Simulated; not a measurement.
A series of calculations on ZrNH3Cl3F

**1. Relaxation**

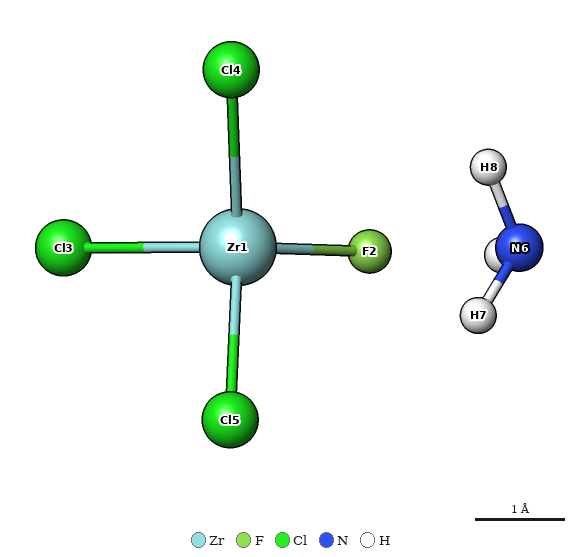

ZrNH₃Cl₃F, before the relaxation. Style: ball-and-stick. Shown at a tilt.

The run was meant to prepare an end point of a later path (reaction) calculation, from a guessed geometry; whether the relaxed structure still is that end point isn't judged here.

Level of theory: RKS BLYP/def2-SVP.

Input
```yaml
crystal:
  periodic: [false, false, false]
  atoms:
    - { symbol: Zr, position_ang: [0.140609, 0.020785, -0.100718] }
    - { symbol: F, position_ang: [0.186138, -0.124062, 1.847601] }
    - { symbol: Cl, position_ang: [2.390115, 0.035679, -0.791905] }
    - { symbol: Cl, position_ang: [-0.784392, 2.060234, -0.864501] }
    - { symbol: Cl, position_ang: [-0.85397, -1.869273, -1.114995] }
    - { symbol: "N", position_ang: [-2.838916, -0.052531, 1.547782] }
    - { symbol: H, position_ang: [-2.943925, -0.780614, 0.831063] }
    - { symbol: H, position_ang: [-2.876555, 0.87494, 1.107925] }
    - { symbol: H, position_ang: [-1.929404, -0.165157, 2.045149] }
basis:
  gaussian: { orbitals: def2-SVP }
hamiltonian:
  xc: blyp
relax:
  f_tol: 0.03
  max_steps: 50
```

Launched with:
```bash
dft run input.yaml --threads 4 --pin off --max-ram 5120MiB --backend cpu --events-out ev --progress --plain --runs-dir out
```

Q: What does the optimiser find from here?

A: The energy falls by 19.3 kcal/mol in 11 accepted moves (13 points after the start). Largest force component: 0.84 eV/Å at the start, 0.022 eV/Å at the end. The line search rejected the trial steps at points 2, 11 of the run, counted from 0. The largest move after the best rigid fit is that of N6, 0.67 Å. Largest moves by element: N 0.67 Å, H 0.34 Å, Zr 0.25 Å, Cl 0.24 Å, F 0.23 Å. Near-neighbour distances that change, for instance: Zr1–N6 3.406 → 2.496 Å, Zr1–H8 3.361 → 3.049 Å, Zr1–H7 3.320 → 3.039 Å, Zr1–Cl5 2.364 → 2.398 Å. New bonds form, among them: Zr1–N6 (3.41 → 2.50 Å). Among the angles between lasting bonds that change: F2–Zr1–Cl3 105.7° → 98.2°, Cl3–Zr1–Cl4 105.9° → 99.9°, F2–Zr1–Cl5 112.2° → 117.3°.

Final geometry:

```xyz
9

Zr   -0.0592    0.0106    0.0539
F     0.3918   -0.1861    1.9149
Cl    2.1530    0.0244   -0.8324
Cl   -0.8096    2.1691   -0.6734
Cl   -0.9487   -1.9120   -1.0697
N    -2.3026   -0.0208    1.1466
H    -2.8421   -0.8657    0.9053
H    -2.8862    0.7890    0.8886
H    -2.2068   -0.0086    2.1737
```

After the run, drawn alike:

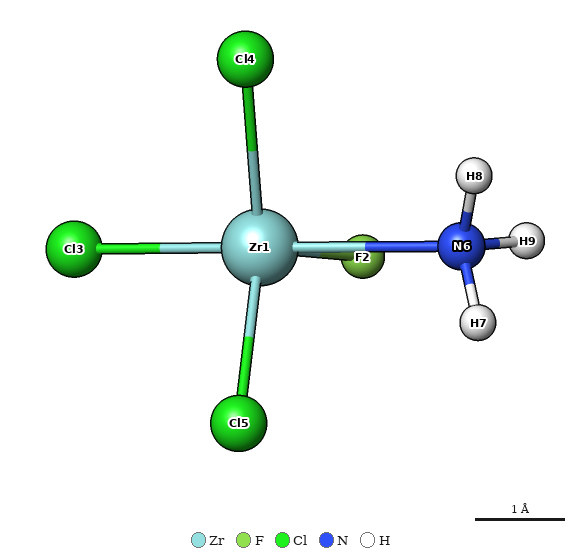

**2. Relaxation**

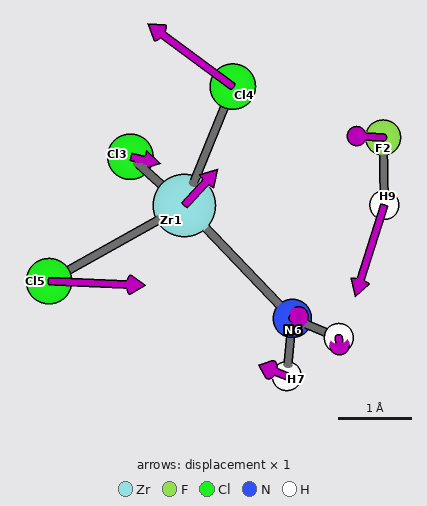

This is a relaxation of ZrNH$_{3}$Cl$_{3}$F. The starting structure is drawn; purple arrows show the displacements, at their true length. The two geometries are superimposed by the best rigid fit.

Style: ball-and-stick. Shown at a tilt.

The run was meant to prepare an end point of a later path (reaction) calculation, from a guessed geometry; whether the relaxed structure still is that end point isn't judged here.

Level of theory: RKS BLYP/def2-SVP.

Input
```yaml
crystal:
  periodic: [false, false, false]
  atoms:
    - { symbol: Zr, position_ang: [-0.602357, -0.073597, -0.460767] }
    - { symbol: F, position_ang: [-0.063164, 1.19236, 2.399595] }
    - { symbol: Cl, position_ang: [1.377043, -1.217045, 0.154063] }
    - { symbol: Cl, position_ang: [-0.494505, 2.217998, -1.029739] }
    - { symbol: Cl, position_ang: [-1.349204, -1.124609, -2.444914] }
    - { symbol: "N", position_ang: [-2.164733, -0.434799, 0.98638] }
    - { symbol: H, position_ang: [-2.361056, -1.362229, 1.396613] }
    - { symbol: H, position_ang: [-3.01455, 0.140092, 1.072006] }
    - { symbol: H, position_ang: [-0.837774, 0.661829, 2.434162] }
basis:
  gaussian: { orbitals: def2-SVP }
hamiltonian:
  xc: blyp
relax:
  f_tol: 0.03
  max_steps: 50
```

Run as
```bash
dft run input.yaml --threads 4 --pin off --max-ram 5120MiB --backend cpu --events-out ev --progress --plain --runs-dir out
```

What did the optimiser do to the structure, and how much energy did it gain?

Answer. Over 26 geometry steps the energy falls by 48.9 kcal/mol. The largest force component goes from 1.3 to 0.0092 eV/Å. The forces were under the threshold at step 13 (counted from 0), but the run went on from there. The atom that moves furthest after the best rigid fit is F2 (1.76 Å). Largest moves by element: F 1.76 Å, Cl 1.59 Å, H 1.37 Å, Zr 0.70 Å, N 0.59 Å. Among the contacts that change: F2–H9 0.940 → 2.904 Å, Zr1–F2 3.174 → 1.924 Å, N6–H9 2.249 → 1.032 Å, Zr1–N6 2.160 → 2.481 Å. New bonds form, among them: N6–H9 (2.25 → 1.03 Å), Zr1–F2 (3.17 → 1.92 Å). Bonds break, among them: F2–H9 (0.94 → 2.90 Å). Among the angles between lasting bonds that change: Cl4–Zr1–N6 110.9° → 176.1°, Cl3–Zr1–N6 110.5° → 81.8°, Cl5–Zr1–N6 105.0° → 81.8°.

Limits of the set-up: the start holds two separate molecules, 2.2 Å apart at their closest, whose relative position is a soft coordinate and is computed without a dispersion correction.

**3. Path**

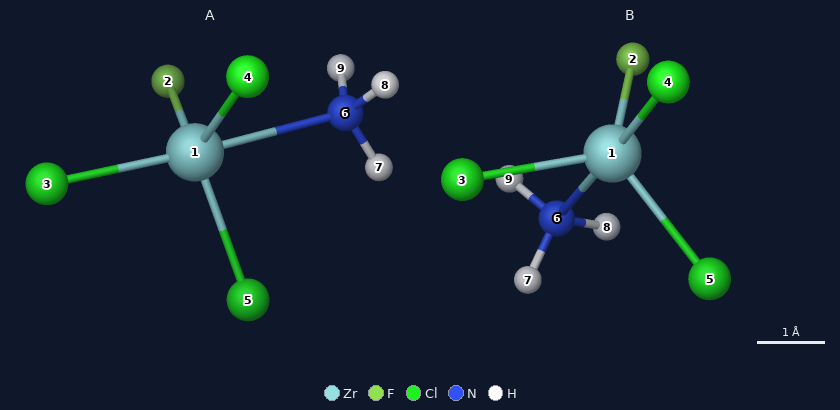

The two relaxed end points of a path for ZrNH₃Cl₃F. The picture is a ball-and-stick view, seen at a tilt.

Level of theory: RKS BLYP/def2-SVP.

Set-up: 5 movable images; climbing image; force threshold 0.03 eV/Å; iteration limit 60.

Start:
```xyz
9

Zr   -0.0596    0.0133    0.0530
F     0.3933   -0.1887    1.9129
Cl    2.1517    0.0326   -0.8353
Cl   -0.8133    2.1731   -0.6668
Cl   -0.9478   -1.9069   -1.0758
N    -2.3019   -0.0244    1.1477
H    -2.8406   -0.8692    0.9042
H    -2.8868    0.7855    0.8927
H    -2.2053   -0.0152    2.1747
```

End:
```xyz
9

Zr   -0.4192    0.5820   -0.1670
F    -0.9555    1.9509    1.0737
Cl    1.1887   -1.0226    0.5963
Cl    0.9597    1.9201   -1.5806
Cl   -2.0545   -0.1615   -1.7527
N    -1.8824   -0.6719    1.3959
H    -1.9113   -1.6851    1.2059
H    -2.8596   -0.3428    1.3599
H    -1.5763   -0.5690    2.3760
```

> Predict the minimum-energy path and its barrier.

Forward barrier 21.3 kJ/mol, backward barrier 22.7 kJ/mol, with image 3 at the top; the reaction energy is −1.4 kJ/mol. No bond forms or breaks between the ends. Bond angles that change up to the highest image, for instance: Cl3–Zr1–N6 175.8° → 124.6°, Cl4–Zr1–N6 82.1° → 121.8°. The band converged in 26 iterations, with a climbing image at the top. At the top, the vibrational analysis gives one imaginary mode (43i cm⁻¹), as a transition state must have.

Energies of the converged images:

```csv
image,path (Å),E (kJ/mol)
0,0.00,0.0
1,0.89,6.5
2,1.79,17.7
3,2.69,21.3
4,3.60,17.7
5,4.52,6.7
6,5.43,-1.4
```

The geometry at the top of the path:

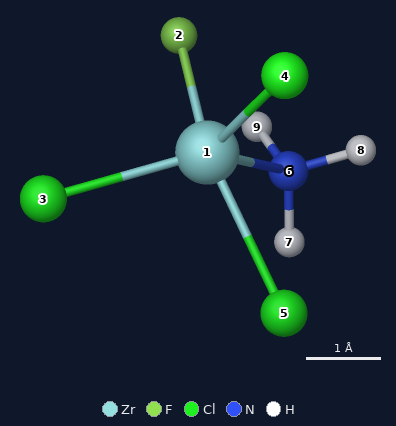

Wall times: BLYP/def2-SVP relaxation (2 runs, 9 atoms), 28 to 53 s each; BLYP/def2-SVP vibrational analysis, 53 s; BLYP/def2-SVP path search (9 atoms), 3.7 min. They ran on 4 threads of Arm Neoverse V2. The times give a sense of scale, and aren't a controlled comparison. The hosts were shared with other jobs. The program was a development build.
